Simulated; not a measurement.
```xyz
10

Si   -0.1453    0.0568    0.6208
N     1.4288    0.6773    0.4062
C    -0.7109   -0.7829   -0.9316
H    -0.0440   -1.6111   -1.1818
H    -0.1132   -0.8295    1.8062
Cl   -1.5664    1.5082    1.0746
H     1.9443    1.0180    1.2023
H     1.6513    1.2129   -0.4182
H    -0.7204   -0.0794   -1.7681
H    -1.7242   -1.1702   -0.8105
```

The reactant side of a reaction path; geometry: PBE0-D4/def2-TZVP.

Method: RKS PBE0-D4/def2-TZVPP.

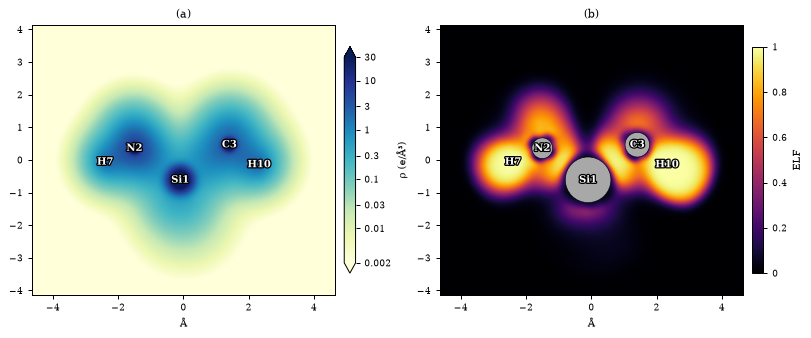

CH6ClNSi. (a) electron density; (b) ELF on the plane of atoms Si1, C3 and H10. Grey discs cover the atomic cores in the ELF map.

Read the bonding off the picture.

- Atoms in the plane: Si, N, C and H.
- Si–N (1.71 Å): the density is about 1.2 e/Å³ at the midpoint; the ELF peaks at about 0.90 between the atoms: a shared but strongly polarised pair.
- C–Si (1.85 Å): ρ at the midpoint is about 1 e/Å³; the ELF peaks at about 0.95 between the atoms; a covalent bond.
- N–H (1.01 Å): ρ is about 2.9 e/Å³ halfway; the ELF climbs to about 1 towards the hydrogen, as it does in any bond to H (an ordinary covalent bond to hydrogen).
- C–H (1.09 Å): ρ is about 2 e/Å³ halfway; the ELF climbs to about 1 towards the hydrogen; an ordinary covalent bond to hydrogen.

The PBE0-D4/def2-TZVPP run behind this (10 atoms in its input) took 2 s (wall time) on 4 threads of Arm Neoverse V2. Launch command: `dft run in.yaml --threads 4 --pin off --events-out ev --progress --plain --max-ram 9574MiB`. The host was shared with other jobs. The program was a development build.
